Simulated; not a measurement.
# CH$_{7}$ClN$_{2}$OSi (SMILES NC[Si](N)(O)Cl): what the fields show

```xyz
13

N     0.0567   -1.9891    0.3765
C    -0.6850   -0.7494    0.5913
Si    0.1600    0.8232    0.0131
N     0.1767    0.8897   -1.7062
O    -0.4903    2.2278    0.6086
Cl    2.0782    0.7582    0.8329
H     0.1862   -2.1661   -0.6176
H     0.9938   -1.8984    0.7675
H    -1.6774   -0.8286    0.1122
H    -0.9021   -0.6385    1.6683
H     0.7907    1.5485   -2.1748
H     0.1335    0.0228   -2.2309
H    -1.1064    2.6593    0.0085
```

Level of theory: RKS PBE0-D4/def2-SVP.

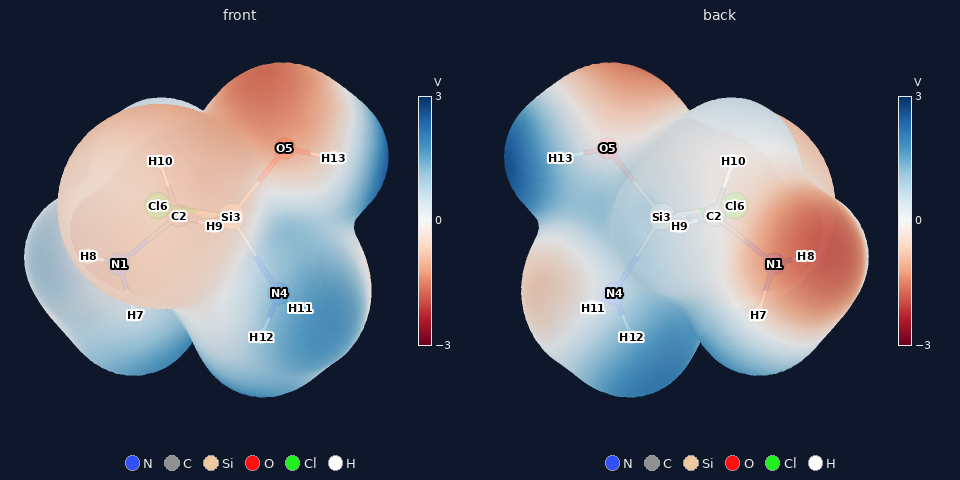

Figure 1. The electrostatic potential painted on the density surface at 0.002 e/bohr³, seen from the front and from behind; red is negative and blue positive.

> Where is the surface potential most negative and most positive?

The most negative region (about −1.8 V) lies over N1, the most positive (about +2.5 V) over H13. N1 is a likely acceptor of a hydrogen bond.

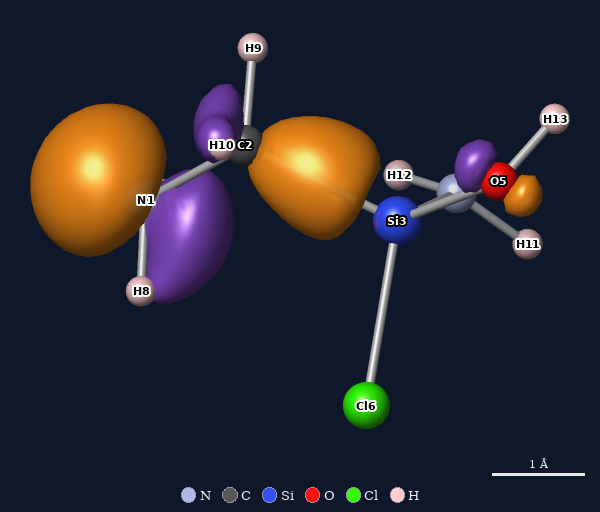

Figure 2. The HOMO at ±0.2 Å⁻³ᐟ² (orange and purple are the two phases), seen from one side.

> Where does this orbital lie, and at what energy?

Its weight (Hirshfeld) is mainly on N1 (about 55 %), C2 (about 15 %) and Si3 (about 10 %). Its energy is −6.43 eV.

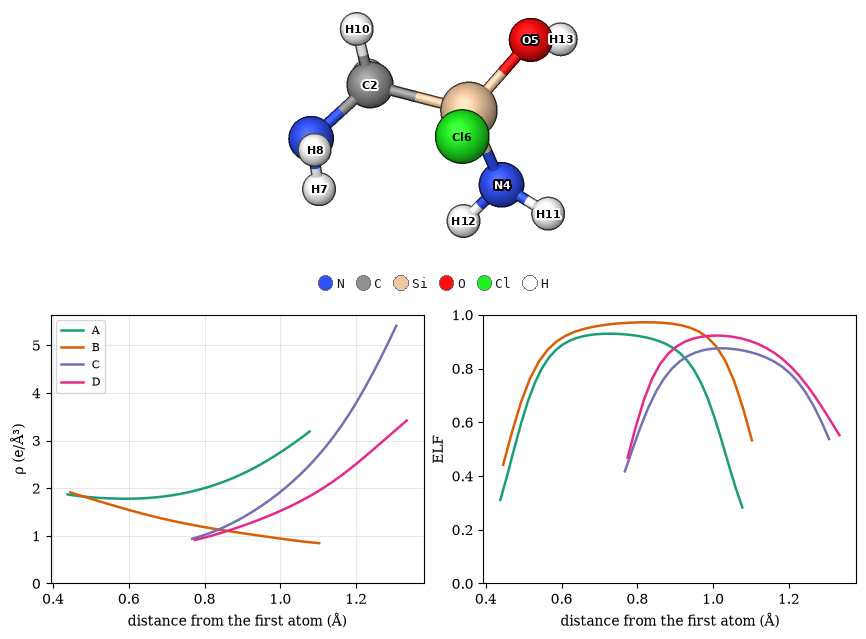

Figure 3. Electron density and electron localisation function along straight lines between neighbouring atoms. The curves leave out the atomic cores. The structure is drawn too.

> Which curve belongs to which contact (C–N, C–Si, Si–N and Si–O)? The first atom named is at distance zero.

Curve A: C–N (1.46 Å): ρ is about 1.9 e/Å³ halfway; the ELF peaks at about 0.95 between the atoms, as expected for a shared electron pair. Curve B: C–Si (1.88 Å): the density is about 1 e/Å³ at the midpoint; the ELF peaks at about 1 between the atoms, as expected for a covalent bond. Curve C: Si–O (1.66 Å): ρ at the midpoint is about 1.1 e/Å³; the ELF peaks at about 0.90 between the atoms (a shared but strongly polarised pair). Curve D: Si–N (1.72 Å): ρ at the midpoint is about 1.1 e/Å³; the ELF peaks at about 0.90 between the atoms (a polar covalent bond).

The PBE0-D4/def2-SVP relaxation behind this (13 atoms in its input) needed 64 s of wall time on 2 threads of Arm Neoverse V2, with a peak memory of 0.33 GiB. Command: `dft run input.yaml --threads 2 --pin off --max-ram 3072MiB --backend cpu --events-out ev --progress --plain --runs-dir out`. The host was shared, so the time is rough. The program was a development build.
